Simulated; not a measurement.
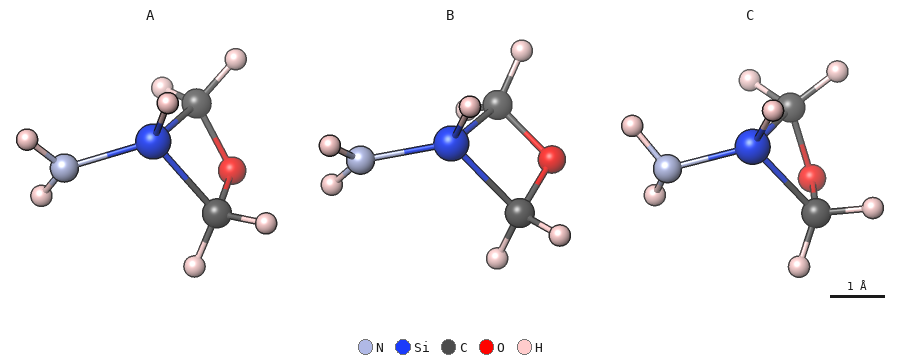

3 geometries from one relaxation of C₂H₇NOSi, in shuffled order. Style: ball-and-stick. Shown at a tilt.

The run was meant to prepare an end point of a later path (inversion) calculation, from a guessed geometry; whether the relaxed structure still is that end point isn't judged here.

Computed with RKS PBE0-D4/def2-SVP. (no spin polarisation; force threshold 0.015 eV/Å; at most 40 steps)

### Order the frames from highest to lowest energy.

C, A, B. They are steps 0, 6, 13, at +72.3 kJ/mol, +3.35 kJ/mol relative to the last. The energy falls by 72.3 kJ/mol in 12 accepted moves (13 points after the start). Largest force component: 4 eV/Å at the start, 0.003 eV/Å at the end. The line search rejected the trial step at point 3 of the run, counted from 0. The O atom moves most after the best rigid fit: 0.95 Å. By element the largest moves are O 0.95 Å, H 0.84 Å, N 0.21 Å, C 0.21 Å, Si 0.18 Å. Some distances before and after: C–O 1.516 → 1.432 Å, N–Si 1.631 → 1.715 Å, C–H 1.047 → 1.109 Å, C–Si 1.850 → 1.905 Å. Among the angles between lasting bonds that change: Si–N–H 110.9° → 124.3°, H–N–H 102.6° → 112.8°, C–O–C 94.3° → 104.1°. The run took 35 s on 2 threads of AMD EPYC 7B13 (Zen 3), on a shared host, peak memory 0.27 GiB.
